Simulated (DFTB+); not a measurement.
**Excited-state calculation of CH4Zn**

System: CH4Zn, SMILES [CH3][ZnH].
Method: DFTB2, R-SCC (DFTB+ 25.1).

The geometry comes from this level: GFN2-xTB.

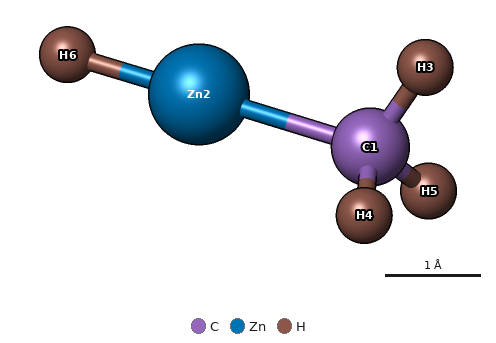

The structure (ball-and-stick view, seen at a tilt; atoms are numbered from 1 in the order of the input). Sticks mark near contacts. Bond lengths as drawn: C–H 1.09 Å, C–Zn 2.01 Å and H–Zn 1.54 Å.

### Input (dftb_in.hsd)
```
Geometry = xyzFormat {
  <<< "geo.xyz"
}
Hamiltonian = DFTB {
  SCC = Yes
  SlaterKosterFiles = Type2FileNames {
    Prefix = "slakos/"
    Separator = ""
    Suffix = ".spl"
    LowerCaseTypeName = Yes
  }
  MaxAngularMomentum {
    C = "p"
    Zn = "d"
    H = "s"
  }
  SCCTolerance = 1e-08
  SpinConstants {
    ShellResolvedSpin = No
    C = -0.023
    Zn = -0.017
    H = -0.072
  }
}
ExcitedState {
  Casida {
    NrOfExcitations = 5
    Symmetry = Both
    Diagonaliser = Stratmann {}
  }
}
Options {
  WriteResultsTag = Yes
}
InputVersion = 25.1
```

### File geo.xyz
```
6

C     -0.178160    -0.412960    -0.559060
Zn     0.322700     0.738560     1.007470
H      0.590760    -1.140830    -0.806130
H     -1.088830    -0.980150    -0.385660
H     -0.348840     0.166680    -1.463090
H      0.702370     1.628690     2.206470
```

Launch command:
```bash
dftb+ > output.log
```

### What the program printed
```
|  DFTB+ development version (commit: a23bfb2)

Reading input file 'dftb_in.hsd'
Parser version: 14

--------------------------------------------------------------------------------
Reading SK-files:
./slakos/cc.spl
./slakos/czn.spl
./slakos/ch.spl
./slakos/znzn.spl
./slakos/znh.spl
./slakos/hh.spl
Done.

Processed input in HSD format written to 'dftb_pin.hsd'

Starting initialization...
--------------------------------------------------------------------------------
OpenMP threads:              1
Chosen random seed:          665449703
Current stacksize:           unlimited
Mode:                        Static calculation
Self consistent charges:     Yes
SCC-tolerance:                 0.100000E-07
Max. scc iterations:                    100
Shell resolved Hubbard:      No
Spin polarisation:           No
Nr. of up electrons:            10.000000
Nr. of down electrons:          10.000000
Periodic boundaries:         No
Electronic solver:           Relatively robust
Casida solver:               Stratmann, SubSpace:   20
Mixer:                       Broyden mixer
Mixing parameter:                  0.200000
Nr. of chrg. vec. in memory:            100
Max. SCC-cycles:                        100
Electronic temperature:              0.100000E-07 H      0.272114E-06 eV
Initial charges:             Set automatically (system chrg:   0.000E+00)
Included shells:             C:  s, p
                            Zn:  s, p, d
                             H:  s
Extra options:
                             Mulliken analysis

--------------------------------------------------------------------------------

***  Geometry step: 0

 iSCC Total electronic   Diff electronic      SCC error
    1   -0.74945752E+01    0.00000000E+00    0.69882510E+00
    2   -0.74991880E+01   -0.74945752E+01    0.48006927E+00
    3   -0.75034405E+01   -0.46128681E-02    0.14632780E-01
    4   -0.75034443E+01   -0.42524689E-02    0.92399962E-02
    5   -0.75034452E+01   -0.37924180E-05    0.11561878E-03
    6   -0.75034452E+01   -0.88381122E-06    0.68620948E-05
    7   -0.75034452E+01   -0.21977087E-09    0.81248573E-06
    8   -0.75034452E+01   -0.65645267E-11    0.67752112E-07
    9   -0.75034452E+01   -0.12434498E-13    0.16611157E-11

>> Stratmann diagonalisation of response matrix
   Total dimension of A+B:     70 inital subspace:     70
>> Stratmann converged

>> Stratmann diagonalisation of response matrix
   Total dimension of A+B:     70 inital subspace:     70
>> Stratmann converged

Total Energy:                       -7.4847453579 H         -203.6703 eV
Extrapolated to 0K:                 -7.4847453579 H         -203.6703 eV
Total Mermin free energy:           -7.4847453579 H         -203.6703 eV
Force related energy:               -7.4847453579 H         -203.6703 eV

--------------------------------------------------------------------------------
--------------------------------------------------------------------------------
--------------------------------------------------------------------------------
Missing                                +       0.01 (100.0%)       0.01 (100.0%)
Total                                  =       0.01 (100.0%)       0.01 (100.0%)
--------------------------------------------------------------------------------
```

### File band.out
```
 KPT            1  SPIN            1  KWEIGHT    1.0000000000000000
     1    -14.8501  2.00000
     2    -10.9843  2.00000
     3    -10.7935  2.00000
     4    -10.7934  2.00000
     5    -10.7454  2.00000
     6    -10.7454  2.00000
     7     -8.4708  2.00000
     8     -8.4690  2.00000
     9     -7.5027  2.00000
    10     -6.1286  2.00000
    11     -1.1618  0.00000
    12     -1.1613  0.00000
    13      0.4862  0.00000
    14      8.9737  0.00000
    15      9.9989  0.00000
    16     10.0189  0.00000
    17     16.2358  0.00000
```

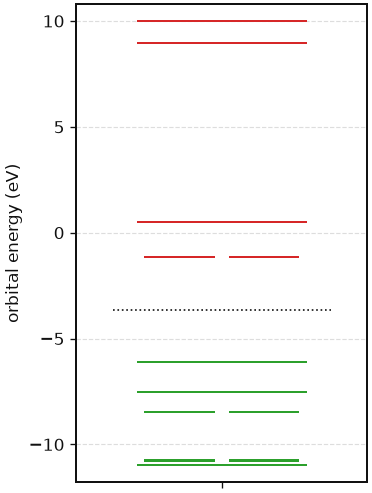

Orbital energies near the frontier; the dotted line parts filled from empty levels, and levels within 0.02 eV of each other stand side by side. Highest filled −6.13 eV, lowest empty −1.16 eV, 4.97 eV apart.

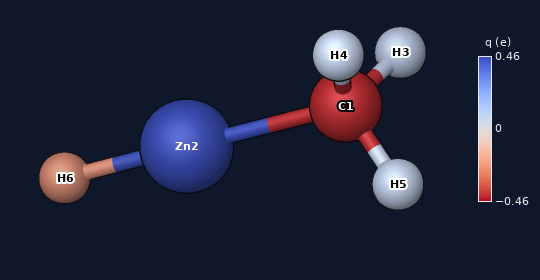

Mulliken charges, as the colour of each atom (ball-and-stick view, seen at a tilt; atoms are numbered from 1 in the order of the input). By element: C −0.42, Zn +0.44 and H −0.23 to +0.07 e.

### Results in brief

| quantity | value |
| --- | --- |
| outcome | converged |
| total energy | −7.484745 hartree |
| basis functions | 17 |
| HOMO | −6.13 eV |
| LUMO | −1.16 eV |
| dipole moment | 0.07 D |
| lowest excitation | 4.96 eV |
| hardware | 1 thread of AMD EPYC (Zen 3), 24 GiB of memory available, shared host |
| peak memory | 0.071 GiB |

Time and hardware: the DFTB+ run behind this (6 atoms in its input) took 0.08 s of wall time on one thread of AMD EPYC 7B13 (Zen 3). The machine was shared, so the time is rough.
